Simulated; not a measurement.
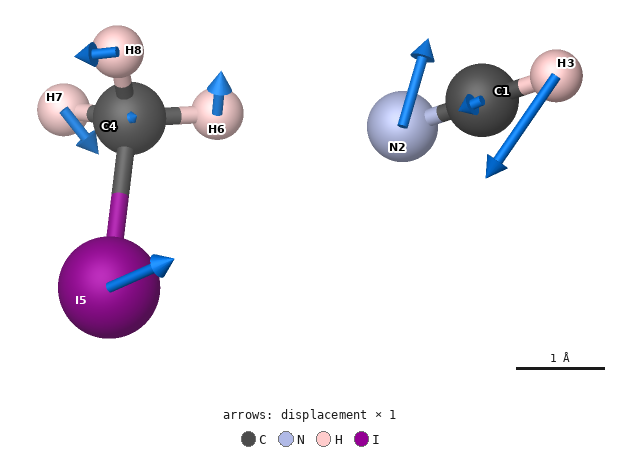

This is a relaxation of C₂H₄IN (coarse preliminary run). The starting structure is drawn; blue arrows show the displacements, at their true length. The two geometries are superimposed by the best rigid fit.

A ball-and-stick model, seen at a tilt.

Method: RKS PBE-D4/def2-SVP.

Input file:
```yaml
crystal:
  periodic: [false, false, false]
  atoms:
    - {symbol: C, position_ang: [0.008100, 0.007400, -2.600600]}
    - {symbol: N, position_ang: [-0.333200, -0.303500, -1.560800]}
    - {symbol: H, position_ang: [0.325100, 0.296100, -3.568800]}
    - {symbol: C, position_ang: [-0.153700, 0.163600, 1.522900]}
    - {symbol: I, position_ang: [1.305600, -1.390600, 1.743500]}
    - {symbol: H, position_ang: [-0.738600, -0.045000, 0.636200]}
    - {symbol: H, position_ang: [-0.782300, 0.165500, 2.404200]}
    - {symbol: H, position_ang: [0.369000, 1.106500, 1.423500]}
basis:
  gaussian: {orbitals: def2-SVP}
hamiltonian: {xc: pbe, dispersion: d4}
relax: {f_tol: 0.03, max_steps: 250}
```

Run as
```bash
dft run in.yaml --threads 4 --pin off --events-out ev --progress --plain --max-ram 9574MiB
```

Describe the change and its energy.

The atom that moves furthest after the best rigid fit is H3 (1.42 Å). Largest moves by element: H 1.42 Å, N 1.09 Å, I 0.95 Å, C 0.34 Å. Among the contacts that change: C1–N2 1.138 → 1.168 Å, C1–H3 1.059 → 1.087 Å, C4–I5 2.143 → 2.166 Å, C4–H6 1.083 → 1.105 Å. Over 21 accepted moves (25 points after the start) the energy falls by 0.182 eV. Largest force component: 3.2 eV/Å at the start, 0.0063 eV/Å at the end. The line search rejected the trial steps at points 7, 10, 17, 24 of the run, counted from 0. The forces were under the threshold at step 5 (counted from 0), but the run went on from there.

Limits of the set-up: the start holds two separate molecules, 2.2 Å apart at their closest, whose relative position is a soft coordinate.

Cost: the run behind this (8 atoms in its input) took 11 s (wall time) on 4 threads of Intel Xeon 6975P-C. The host was shared, so the time is rough. The program was a development build.
